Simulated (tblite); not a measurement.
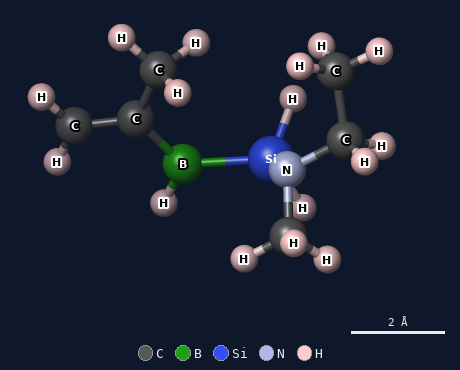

Starting structure of C6H16BNSi. A ball-and-stick model, seen at a tilt.

All numbers below come from tblite 0.8.0, GFN2-xTB geometry optimisation, gas phase.

```xyz
25

C     3.6468    0.4217    0.8781
C     2.4445    0.1217    0.3305
C     1.8697   -1.2608    0.5289
B     1.6456    1.2328   -0.4566
Si   -0.1236    0.8933   -1.1818
N    -1.2436    0.3830    0.1421
C    -1.7519    1.5854    0.8169
C    -2.3443   -0.4306   -0.3716
C    -1.9228   -1.9013   -0.4919
H     4.1994   -0.3122    1.4476
H     4.0662    1.4142    0.7666
H     1.5180   -1.6637   -0.4501
H     0.9877   -1.1983    1.2258
H     2.6051   -1.9705    0.9458
H     2.1015    2.3164   -0.5687
H    -0.6312    2.1182   -1.8208
H    -0.0056   -0.1526   -2.2067
H    -2.3639    1.2834    1.7018
H    -0.9135    2.2047    1.2111
H    -2.3747    2.1972    0.1413
H    -3.2205   -0.4036    0.3274
H    -2.7167   -0.0583   -1.3579
H    -2.7903   -2.5050   -0.7976
H    -1.1271   -2.0263   -1.2444
H    -1.5659   -2.2646    0.4932
```

Predict the outcome.

Over 282 geometry steps the energy falls by 0.521 eV. The largest move after the best rigid fit is that of H18, 2.14 Å. By element the largest moves are H 2.14 Å, C 1.25 Å, Si 0.54 Å, N 0.48 Å, B 0.24 Å. Near-neighbour distances that change, for instance: Si5–N6 1.808 → 1.730 Å, C3–H13 1.126 → 1.089 Å, N6–C7 1.470 → 1.440 Å, C2–B4 1.579 → 1.551 Å. Bond angles that change, for instance: Si5–N6–C7 108.6° → 123.0°, Si5–N6–C8 111.5° → 120.1°, B4–Si5–H16 109.3° → 117.5°. Among other motions, groups turn about C2–B4 by about 25°.

The structure at the end:

```xyz
25

C     3.2631    1.0506    1.2261
C     2.4775    0.3998    0.3592
C     2.3303   -1.0934    0.4813
B     1.6471    1.1792   -0.6929
Si   -0.0009    0.4598   -1.4740
N    -1.2789    0.5300   -0.3097
C    -1.0437    0.6001    1.1095
C    -2.6028    0.0830   -0.6622
C    -2.8216   -1.4185   -0.4754
H     3.7770    0.5504    2.0350
H     3.3982    2.1185    1.1746
H     2.6135   -1.5704   -0.4558
H     1.2917   -1.3536    0.6780
H     2.9527   -1.4948    1.2794
H     2.0527    2.2320   -1.0154
H    -0.5745    1.1752   -2.6351
H     0.1843   -0.9188   -2.0191
H    -1.0368   -0.3859    1.5912
H    -0.0823    1.0755    1.2974
H    -1.8273    1.1985    1.5865
H    -3.3369    0.6343   -0.0602
H    -2.7653    0.3357   -1.7115
H    -3.8167   -1.6949   -0.8138
H    -2.0861   -1.9699   -1.0548
H    -2.7251   -1.6982    0.5710
```

After the run, drawn alike:

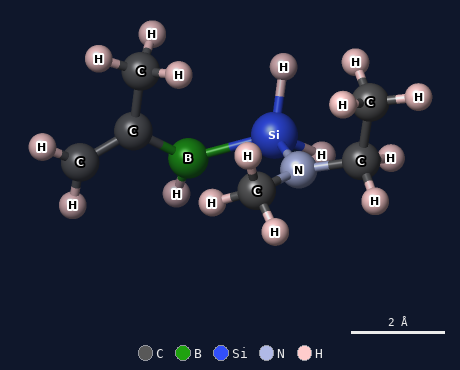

The GFN2-xTB geometry optimisation behind this (25 atoms in its input) needed 3.7 s (wall time) on one thread of Intel Xeon at 2.6 GHz, with a peak memory of 0.18 GiB. The host was shared with other jobs.
